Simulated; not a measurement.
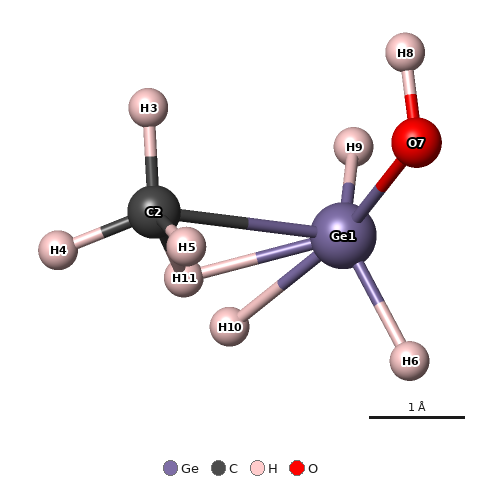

*The input geometry (ball-and-stick view, seen at a tilt; atoms are numbered from 1 in the order of the input). Sticks mark near contacts.*

Bond lengths as drawn: C–Ge 2.28 Å, C–H 1.10 to 1.37 Å, Ge–H 1.53 to 1.82 Å, Ge–O 1.82 Å and H–O 0.96 Å.

**Run report: CH₈GeO, molecular dynamics (part 1 of 3)**

The run: molecular dynamics of CH₈GeO. Method and program: RKS PBE0/def2-SVP.

It belongs to a series of runs on one base structure; here: dynamics from the highest image of the converged band. Figures and captions count atoms from 1; the log counts them from 0 in places.

What the program printed
```
Engine: dft, aarch64-unknown-linux-gnu
Functional definition: PBE0
  parameter a = 0.25
  parameter kappa = 0.804
  parameter beta = 0.06672455060314922
  exchange = (1 - a)*pbe_x(kappa = kappa, mu = beta*pi^2/3) + a*exact_x
  correlation = pbe_c(beta = beta)
1083 factors; integrals over basis functions are off by at most 3.4e-4 eV
mean field evaluation 1: about -59701.9898 eV, gradient 6.1e1 eV
mean field evaluation 2: about -59688.0691 eV, gradient 1.0e2 eV
mean field evaluation 4: about -59709.1576 eV, gradient 5.6e0 eV
mean field evaluation 8: about -59709.2473 eV, gradient 3.4e-2 eV
mean field -59709.24731176 eV, -2194.2743663258 hartree, gradient 1.7e-5 eV, S^2 0.000000; 0 other end points of the search recorded, 0 dependent functions left out
the calculation of the forces begins
reference -59709.24733905 eV, -2194.2743673284 hartree; 27, 27 occupied and 73, 73 virtual orbitals, 1083 factors
md step     0: t =     0.00 fs  T =   300.0 K  F+E_penalty+E_count = -59709.24731176 eV  E_kin = 0.349002 eV  conserved = -59708.89830976 eV  (25 SCF iters)
these checks for a lower state are left out or cut short: starts, cluster_reference, orbital_swaps, neighbouring_geometries, increment
1083 factors; integrals over basis functions are off by at most 3.4e-4 eV
mean field evaluation 16: about -59709.2215 eV, gradient 1.1e0 eV
mean field -59709.23969702 eV, -2194.2740864894 hartree, gradient 5.9e-5 eV, S^2 0.000000; 0 other end points of the search recorded, 0 dependent functions left out
the calculation of the forces begins
reference -59709.23972429 eV, -2194.2740874915 hartree; 27, 27 occupied and 73, 73 virtual orbitals, 1083 factors
md step     1: t =     0.50 fs  T =   293.6 K  F+E_penalty+E_count = -59709.23969702 eV  E_kin = 0.341557 eV  conserved = -59708.89813988 eV  (26 SCF iters)
[... from here on the SCF iterations and repeated set-up lines of each step are left out, up to the last step ...]
md step     2: t =     1.00 fs  T =   276.8 K  F+E_penalty+E_count = -59709.21976645 eV  E_kin = 0.321962 eV  conserved = -59708.89780406 eV  (26 SCF iters)
md step     3: t =     1.50 fs  T =   253.8 K  F+E_penalty+E_count = -59709.19265952 eV  E_kin = 0.295250 eV  conserved = -59708.89740994 eV  (26 SCF iters)
md step     4: t =     2.00 fs  T =   229.9 K  F+E_penalty+E_count = -59709.16452916 eV  E_kin = 0.267475 eV  conserved = -59708.89705432 eV  (26 SCF iters)
md step     5: t =     2.50 fs  T =   209.9 K  F+E_penalty+E_count = -59709.14099735 eV  E_kin = 0.244195 eV  conserved = -59708.89680276 eV  (26 SCF iters)
md step     6: t =     3.00 fs  T =   197.2 K  F+E_penalty+E_count = -59709.12608953 eV  E_kin = 0.229408 eV  conserved = -59708.89668192 eV  (26 SCF iters)
md step     7: t =     3.50 fs  T =   193.5 K  F+E_penalty+E_count = -59709.12177207 eV  E_kin = 0.225085 eV  conserved = -59708.89668744 eV  (26 SCF iters)
md step     8: t =     4.00 fs  T =   198.7 K  F+E_penalty+E_count = -59709.12800803 eV  E_kin = 0.231213 eV  conserved = -59708.89679516 eV  (25 SCF iters)
md step     9: t =     4.50 fs  T =   211.6 K  F+E_penalty+E_count = -59709.14316063 eV  E_kin = 0.246191 eV  conserved = -59708.89696928 eV  (25 SCF iters)
md step    10: t =     5.00 fs  T =   229.9 K  F+E_penalty+E_count = -59709.16460627 eV  E_kin = 0.267441 eV  conserved = -59708.89716570 eV  (26 SCF iters)
md step    11: t =     5.50 fs  T =   251.1 K  F+E_penalty+E_count = -59709.18949903 eV  E_kin = 0.292167 eV  conserved = -59708.89733211 eV  (26 SCF iters)
md step    12: t =     6.00 fs  T =   273.5 K  F+E_penalty+E_count = -59709.21564198 eV  E_kin = 0.318220 eV  conserved = -59708.89742154 eV  (26 SCF iters)
md step    13: t =     6.50 fs  T =   296.4 K  F+E_penalty+E_count = -59709.24224050 eV  E_kin = 0.344816 eV  conserved = -59708.89742442 eV  (26 SCF iters)
md step    14: t =     7.00 fs  T =   320.3 K  F+E_penalty+E_count = -59709.27003777 eV  E_kin = 0.372629 eV  conserved = -59708.89740888 eV  (26 SCF iters)
md step    15: t =     7.50 fs  T =   346.2 K  F+E_penalty+E_count = -59709.30027125 eV  E_kin = 0.402749 eV  conserved = -59708.89752264 eV  (26 SCF iters)
md step    16: t =     8.00 fs  T =   373.6 K  F+E_penalty+E_count = -59709.33252024 eV  E_kin = 0.434624 eV  conserved = -59708.89789637 eV  (26 SCF iters)
md step    17: t =     8.50 fs  T =   399.2 K  F+E_penalty+E_count = -59709.36290815 eV  E_kin = 0.464440 eV  conserved = -59708.89846846 eV  (26 SCF iters)
md step    18: t =     9.00 fs  T =   418.0 K  F+E_penalty+E_count = -59709.38514773 eV  E_kin = 0.486266 eV  conserved = -59708.89888140 eV  (25 SCF iters)
md step    19: t =     9.50 fs  T =   427.2 K  F+E_penalty+E_count = -59709.39567580 eV  E_kin = 0.497007 eV  conserved = -59708.89866876 eV  (26 SCF iters)
md step    20: t =    10.00 fs  T =   431.7 K  F+E_penalty+E_count = -59709.39998904 eV  E_kin = 0.502265 eV  conserved = -59708.89772411 eV  (25 SCF iters)
md step    21: t =    10.50 fs  T =   444.3 K  F+E_penalty+E_count = -59709.41349904 eV  E_kin = 0.516858 eV  conserved = -59708.89664135 eV  (25 SCF iters)
md step    22: t =    11.00 fs  T =   478.2 K  F+E_penalty+E_count = -59709.45258636 eV  E_kin = 0.556251 eV  conserved = -59708.89633531 eV  (25 SCF iters)
md step    23: t =    11.50 fs  T =   536.8 K  F+E_penalty+E_count = -59709.52158200 eV  E_kin = 0.624449 eV  conserved = -59708.89713310 eV  (25 SCF iters)
md step    24: t =    12.00 fs  T =   610.1 K  F+E_penalty+E_count = -59709.60822000 eV  E_kin = 0.709784 eV  conserved = -59708.89843611 eV  (25 SCF iters)
md step    25: t =    12.50 fs  T =   681.5 K  F+E_penalty+E_count = -59709.69215328 eV  E_kin = 0.792767 eV  conserved = -59708.89938673 eV  (25 SCF iters)
md step    26: t =    13.00 fs  T =   737.5 K  F+E_penalty+E_count = -59709.75756412 eV  E_kin = 0.857966 eV  conserved = -59708.89959771 eV  (26 SCF iters)
md step    27: t =    13.50 fs  T =   773.9 K  F+E_penalty+E_count = -59709.79946995 eV  E_kin = 0.900255 eV  conserved = -59708.89921502 eV  (26 SCF iters)
md step    28: t =    14.00 fs  T =   793.9 K  F+E_penalty+E_count = -59709.82218616 eV  E_kin = 0.923602 eV  conserved = -59708.89858461 eV  (26 SCF iters)
md step    29: t =    14.50 fs  T =   805.0 K  F+E_penalty+E_count = -59709.83442596 eV  E_kin = 0.936446 eV  conserved = -59708.89797983 eV  (25 SCF iters)
md step    30: t =    15.00 fs  T =   814.5 K  F+E_penalty+E_count = -59709.84507045 eV  E_kin = 0.947537 eV  conserved = -59708.89753318 eV  (25 SCF iters)
md step    31: t =    15.50 fs  T =   828.4 K  F+E_penalty+E_count = -59709.86093463 eV  E_kin = 0.963667 eV  conserved = -59708.89726804 eV  (26 SCF iters)
md step    32: t =    16.00 fs  T =   850.2 K  F+E_penalty+E_count = -59709.88623166 eV  E_kin = 0.989088 eV  conserved = -59708.89714413 eV  (25 SCF iters)
md step    33: t =    16.50 fs  T =   881.9 K  F+E_penalty+E_count = -59709.92306315 eV  E_kin = 1.025963 eV  conserved = -59708.89710022 eV  (25 SCF iters)
md step    34: t =    17.00 fs  T =   924.2 K  F+E_penalty+E_count = -59709.97228564 eV  E_kin = 1.075191 eV  conserved = -59708.89709511 eV  (25 SCF iters)
md step    35: t =    17.50 fs  T =   977.3 K  F+E_penalty+E_count = -59710.03407936 eV  E_kin = 1.136922 eV  conserved = -59708.89715745 eV  (25 SCF iters)
md step    36: t =    18.00 fs  T =  1040.2 K  F+E_penalty+E_count = -59710.10749451 eV  E_kin = 1.210085 eV  conserved = -59708.89740909 eV  (25 SCF iters)
md step    37: t =    18.50 fs  T =  1109.5 K  F+E_penalty+E_count = -59710.18870405 eV  E_kin = 1.290700 eV  conserved = -59708.89800410 eV  (25 SCF iters)
md step    38: t =    19.00 fs  T =  1177.7 K  F+E_penalty+E_count = -59710.26898825 eV  E_kin = 1.370040 eV  conserved = -59708.89894806 eV  (25 SCF iters)
md step    39: t =    19.50 fs  T =  1233.7 K  F+E_penalty+E_count = -59710.33509801 eV  E_kin = 1.435201 eV  conserved = -59708.89989736 eV  (24 SCF iters)
md step    40: t =    20.00 fs  T =  1267.5 K  F+E_penalty+E_count = -59710.37470611 eV  E_kin = 1.474530 eV  conserved = -59708.90017647 eV  (25 SCF iters)
md step    41: t =    20.50 fs  T =  1278.2 K  F+E_penalty+E_count = -59710.38622524 eV  E_kin = 1.486989 eV  conserved = -59708.89923603 eV  (24 SCF iters)
md step    42: t =    21.00 fs  T =  1279.6 K  F+E_penalty+E_count = -59710.38599662 eV  E_kin = 1.488614 eV  conserved = -59708.89738238 eV  (25 SCF iters)
md step    43: t =    21.50 fs  T =  1295.2 K  F+E_penalty+E_count = -59710.40274696 eV  E_kin = 1.506807 eV  conserved = -59708.89593957 eV  (25 SCF iters)
md step    44: t =    22.00 fs  T =  1342.7 K  F+E_penalty+E_count = -59710.45811984 eV  E_kin = 1.561992 eV  conserved = -59708.89612789 eV  (25 SCF iters)
md step    45: t =    22.50 fs  T =  1419.7 K  F+E_penalty+E_count = -59710.54938070 eV  E_kin = 1.651636 eV  conserved = -59708.89774431 eV  (25 SCF iters)
md step    46: t =    23.00 fs  T =  1506.6 K  F+E_penalty+E_count = -59710.65216329 eV  E_kin = 1.752694 eV  conserved = -59708.89946913 eV  (25 SCF iters)
md step    47: t =    23.50 fs  T =  1580.8 K  F+E_penalty+E_count = -59710.73929111 eV  E_kin = 1.839019 eV  conserved = -59708.90027209 eV  (24 SCF iters)
md step    48: t =    24.00 fs  T =  1630.1 K  F+E_penalty+E_count = -59710.79645049 eV  E_kin = 1.896399 eV  conserved = -59708.90005162 eV  (25 SCF iters)
md step    49: t =    24.50 fs  T =  1655.2 K  F+E_penalty+E_count = -59710.82482791 eV  E_kin = 1.925578 eV  conserved = -59708.89925036 eV  (25 SCF iters)
md step    50: t =    25.00 fs  T =  1664.9 K  F+E_penalty+E_count = -59710.83521156 eV  E_kin = 1.936884 eV  conserved = -59708.89832729 eV  (25 SCF iters)
md step    51: t =    25.50 fs  T =  1670.7 K  F+E_penalty+E_count = -59710.84112589 eV  E_kin = 1.943581 eV  conserved = -59708.89754529 eV  (25 SCF iters)
md step    52: t =    26.00 fs  T =  1682.7 K  F+E_penalty+E_count = -59710.85453486 eV  E_kin = 1.957539 eV  conserved = -59708.89699547 eV  (25 SCF iters)
md step    53: t =    26.50 fs  T =  1708.4 K  F+E_penalty+E_count = -59710.88411271 eV  E_kin = 1.987434 eV  conserved = -59708.89667873 eV  (25 SCF iters)
md step    54: t =    27.00 fs  T =  1752.2 K  F+E_penalty+E_count = -59710.93497150 eV  E_kin = 2.038400 eV  conserved = -59708.89657144 eV  (25 SCF iters)
md step    55: t =    27.50 fs  T =  1815.6 K  F+E_penalty+E_count = -59711.00886671 eV  E_kin = 2.112202 eV  conserved = -59708.89666496 eV  (25 SCF iters)
md step    56: t =    28.00 fs  T =  1897.4 K  F+E_penalty+E_count = -59711.10425555 eV  E_kin = 2.207267 eV  conserved = -59708.89698865 eV  (24 SCF iters)
md step    57: t =    28.50 fs  T =  1992.8 K  F+E_penalty+E_count = -59711.21588218 eV  E_kin = 2.318280 eV  conserved = -59708.89760244 eV  (25 SCF iters)
md step    58: t =    29.00 fs  T =  2093.6 K  F+E_penalty+E_count = -59711.33406218 eV  E_kin = 2.435534 eV  conserved = -59708.89852812 eV  (25 SCF iters)
md step    59: t =    29.50 fs  T =  2187.8 K  F+E_penalty+E_count = -59711.44474842 eV  E_kin = 2.545138 eV  conserved = -59708.89961048 eV  (25 SCF iters)
md step    60: t =    30.00 fs  T =  2262.4 K  F+E_penalty+E_count = -59711.53234783 eV  E_kin = 2.631947 eV  conserved = -59708.90040089 eV  (24 SCF iters)
md step    61: t =    30.50 fs  T =  2309.2 K  F+E_penalty+E_count = -59711.58666530 eV  E_kin = 2.686388 eV  conserved = -59708.90027744 eV  (26 SCF iters)
md step    62: t =    31.00 fs  T =  2331.9 K  F+E_penalty+E_count = -59711.61175042 eV  E_kin = 2.712795 eV  conserved = -59708.89895537 eV  (25 SCF iters)
md step    63: t =    31.50 fs  T =  2348.4 K  F+E_penalty+E_count = -59711.62907445 eV  E_kin = 2.731988 eV  conserved = -59708.89708631 eV  (25 SCF iters)
md step    64: t =    32.00 fs  T =  2382.0 K  F+E_penalty+E_count = -59711.66714360 eV  E_kin = 2.771088 eV  conserved = -59708.89605542 eV  (24 SCF iters)
md step    65: t =    32.50 fs  T =  2445.3 K  F+E_penalty+E_count = -59711.74142893 eV  E_kin = 2.844741 eV  conserved = -59708.89668830 eV  (25 SCF iters)
md step    66: t =    33.00 fs  T =  2530.9 K  F+E_penalty+E_count = -59711.84265683 eV  E_kin = 2.944284 eV  conserved = -59708.89837297 eV  (24 SCF iters)
md step    67: t =    33.50 fs  T =  2617.8 K  F+E_penalty+E_count = -59711.94526007 eV  E_kin = 3.045417 eV  conserved = -59708.89984320 eV  (24 SCF iters)
md step    68: t =    34.00 fs  T =  2686.4 K  F+E_penalty+E_count = -59712.02562809 eV  E_kin = 3.125214 eV  conserved = -59708.90041375 eV  (24 SCF iters)
md step    69: t =    34.50 fs  T =  2727.3 K  F+E_penalty+E_count = -59712.07297638 eV  E_kin = 3.172778 eV  conserved = -59708.90019819 eV  (25 SCF iters)
md step    70: t =    35.00 fs  T =  2741.3 K  F+E_penalty+E_count = -59712.08871904 eV  E_kin = 3.189112 eV  conserved = -59708.89960743 eV  (25 SCF iters)
md step    71: t =    35.50 fs  T =  2735.1 K  F+E_penalty+E_count = -59712.08080713 eV  E_kin = 3.181852 eV  conserved = -59708.89895463 eV  (25 SCF iters)
md step    72: t =    36.00 fs  T =  2716.8 K  F+E_penalty+E_count = -59712.05891319 eV  E_kin = 3.160534 eV  conserved = -59708.89837934 eV  (25 SCF iters)
md step    73: t =    36.50 fs  T =  2694.0 K  F+E_penalty+E_count = -59712.03199953 eV  E_kin = 3.134083 eV  conserved = -59708.89791624 eV  (27 SCF iters)
md step    74: t =    37.00 fs  T =  2673.3 K  F+E_penalty+E_count = -59712.00750149 eV  E_kin = 3.109938 eV  conserved = -59708.89756368 eV  (28 SCF iters)
md step    75: t =    37.50 fs  T =  2659.5 K  F+E_penalty+E_count = -59711.99116766 eV  E_kin = 3.093850 eV  conserved = -59708.89731790 eV  (27 SCF iters)
md step    76: t =    38.00 fs  T =  2656.0 K  F+E_penalty+E_count = -59711.98698108 eV  E_kin = 3.089784 eV  conserved = -59708.89719722 eV  (28 SCF iters)
md step    77: t =    38.50 fs  T =  2664.3 K  F+E_penalty+E_count = -59711.99678714 eV  E_kin = 3.099528 eV  conserved = -59708.89725866 eV  (27 SCF iters)
md step    78: t =    39.00 fs  T =  2683.5 K  F+E_penalty+E_count = -59712.01941830 eV  E_kin = 3.121832 eV  conserved = -59708.89758640 eV  (27 SCF iters)
md step    79: t =    39.50 fs  T =  2708.8 K  F+E_penalty+E_count = -59712.04951376 eV  E_kin = 3.151277 eV  conserved = -59708.89823639 eV  (27 SCF iters)
md step    80: t =    40.00 fs  T =  2731.6 K  F+E_penalty+E_count = -59712.07688580 eV  E_kin = 3.177745 eV  conserved = -59708.89914111 eV  (27 SCF iters)
md step    81: t =    40.50 fs  T =  2740.2 K  F+E_penalty+E_count = -59712.08783348 eV  E_kin = 3.187812 eV  conserved = -59708.90002156 eV  (27 SCF iters)
md step    82: t =    41.00 fs  T =  2724.2 K  F+E_penalty+E_count = -59712.06958134 eV  E_kin = 3.169175 eV  conserved = -59708.90040639 eV  (26 SCF iters)
md step    83: t =    41.50 fs  T =  2679.7 K  F+E_penalty+E_count = -59712.01730565 eV  E_kin = 3.117435 eV  conserved = -59708.89987063 eV  (27 SCF iters)
md step    84: t =    42.00 fs  T =  2614.5 K  F+E_penalty+E_count = -59711.94003508 eV  E_kin = 3.041576 eV  conserved = -59708.89845908 eV  (27 SCF iters)
md step    85: t =    42.50 fs  T =  2546.6 K  F+E_penalty+E_count = -59711.85942550 eV  E_kin = 2.962508 eV  conserved = -59708.89691775 eV  (28 SCF iters)
md step    86: t =    43.00 fs  T =  2494.9 K  F+E_penalty+E_count = -59711.79867872 eV  E_kin = 2.902450 eV  conserved = -59708.89622859 eV  (27 SCF iters)
md step    87: t =    43.50 fs  T =  2468.6 K  F+E_penalty+E_count = -59711.76849527 eV  E_kin = 2.871777 eV  conserved = -59708.89671866 eV  (28 SCF iters)
md step    88: t =    44.00 fs  T =  2462.2 K  F+E_penalty+E_count = -59711.76221758 eV  E_kin = 2.864386 eV  conserved = -59708.89783205 eV  (27 SCF iters)
md step    89: t =    44.50 fs  T =  2462.3 K  F+E_penalty+E_count = -59711.76335141 eV  E_kin = 2.864539 eV  conserved = -59708.89881286 eV  (28 SCF iters)
md step    90: t =    45.00 fs  T =  2456.0 K  F+E_penalty+E_count = -59711.75646323 eV  E_kin = 2.857152 eV  conserved = -59708.89931098 eV  (28 SCF iters)
md step    91: t =    45.50 fs  T =  2435.7 K  F+E_penalty+E_count = -59711.73286885 eV  E_kin = 2.833512 eV  conserved = -59708.89935727 eV  (24 SCF iters)
md step    92: t =    46.00 fs  T =  2399.7 K  F+E_penalty+E_count = -59711.69080463 eV  E_kin = 2.791718 eV  conserved = -59708.89908671 eV  (25 SCF iters)
md step    93: t =    46.50 fs  T =  2351.1 K  F+E_penalty+E_count = -59711.63370125 eV  E_kin = 2.735102 eV  conserved = -59708.89859927 eV  (24 SCF iters)
md step    94: t =    47.00 fs  T =  2295.7 K  F+E_penalty+E_count = -59711.56867665 eV  E_kin = 2.670707 eV  conserved = -59708.89796951 eV  (24 SCF iters)
md step    95: t =    47.50 fs  T =  2241.8 K  F+E_penalty+E_count = -59711.50529930 eV  E_kin = 2.608017 eV  conserved = -59708.89728279 eV  (25 SCF iters)
md step    96: t =    48.00 fs  T =  2198.4 K  F+E_penalty+E_count = -59711.45415430 eV  E_kin = 2.557506 eV  conserved = -59708.89664837 eV  (25 SCF iters)
md step    97: t =    48.50 fs  T =  2173.8 K  F+E_penalty+E_count = -59711.42504621 eV  E_kin = 2.528856 eV  conserved = -59708.89619013 eV  (28 SCF iters)
md step    98: t =    49.00 fs  T =  2173.9 K  F+E_penalty+E_count = -59711.42498517 eV  E_kin = 2.528953 eV  conserved = -59708.89603266 eV  (28 SCF iters)
md step    99: t =    49.50 fs  T =  2200.5 K  F+E_penalty+E_count = -59711.45622976 eV  E_kin = 2.559953 eV  conserved = -59708.89627681 eV  (28 SCF iters)
md step   100: t =    50.00 fs  T =  2250.3 K  F+E_penalty+E_count = -59711.51478711 eV  E_kin = 2.617824 eV  conserved = -59708.89696291 eV  (28 SCF iters)
md step   101: t =    50.50 fs  T =  2314.0 K  F+E_penalty+E_count = -59711.58994313 eV  E_kin = 2.691919 eV  conserved = -59708.89802405 eV  (28 SCF iters)
md step   102: t =    51.00 fs  T =  2377.9 K  F+E_penalty+E_count = -59711.66556043 eV  E_kin = 2.766331 eV  conserved = -59708.89922978 eV  (27 SCF iters)
md step   103: t =    51.50 fs  T =  2427.3 K  F+E_penalty+E_count = -59711.72390200 eV  E_kin = 2.823739 eV  conserved = -59708.90016287 eV  (24 SCF iters)
md step   104: t =    52.00 fs  T =  2451.4 K  F+E_penalty+E_count = -59711.75213868 eV  E_kin = 2.851826 eV  conserved = -59708.90031289 eV  (24 SCF iters)
md step   105: t =    52.50 fs  T =  2450.2 K  F+E_penalty+E_count = -59711.74983622 eV  E_kin = 2.850451 eV  conserved = -59708.89938549 eV  (23 SCF iters)
md step   106: t =    53.00 fs  T =  2436.9 K  F+E_penalty+E_count = -59711.73270150 eV  E_kin = 2.834985 eV  conserved = -59708.89771622 eV  (23 SCF iters)
md step   107: t =    53.50 fs  T =  2433.2 K  F+E_penalty+E_count = -59711.72691254 eV  E_kin = 2.830619 eV  conserved = -59708.89629391 eV  (23 SCF iters)
md step   108: t =    54.00 fs  T =  2457.0 K  F+E_penalty+E_count = -59711.75439928 eV  E_kin = 2.858376 eV  conserved = -59708.89602291 eV  (23 SCF iters)
md step   109: t =    54.50 fs  T =  2512.4 K  F+E_penalty+E_count = -59711.81969731 eV  E_kin = 2.922786 eV  conserved = -59708.89691151 eV  (23 SCF iters)
md step   110: t =    55.00 fs  T =  2588.5 K  F+E_penalty+E_count = -59711.90951546 eV  E_kin = 3.011287 eV  conserved = -59708.89822875 eV  (23 SCF iters)
md step   111: t =    55.50 fs  T =  2668.0 K  F+E_penalty+E_count = -59712.00309927 eV  E_kin = 3.103792 eV  conserved = -59708.89930682 eV  (23 SCF iters)
md step   112: t =    56.00 fs  T =  2735.7 K  F+E_penalty+E_count = -59712.08246247 eV  E_kin = 3.182548 eV  conserved = -59708.89991439 eV  (23 SCF iters)
md step   113: t =    56.50 fs  T =  2782.2 K  F+E_penalty+E_count = -59712.13668014 eV  E_kin = 3.236610 eV  conserved = -59708.90007019 eV  (23 SCF iters)
```

The PBE0/def2-SVP dynamics run behind this (11 atoms in its input) took 7.1 min on 2 threads of Arm Neoverse V1, with a peak memory of 0.21 GiB. Launch command: `dft run input.yaml --threads 2 --pin off --max-ram 3072MiB --backend cpu --events-out ev --progress --plain --runs-dir out`. The host was shared, so the time is rough. The program was a development build.
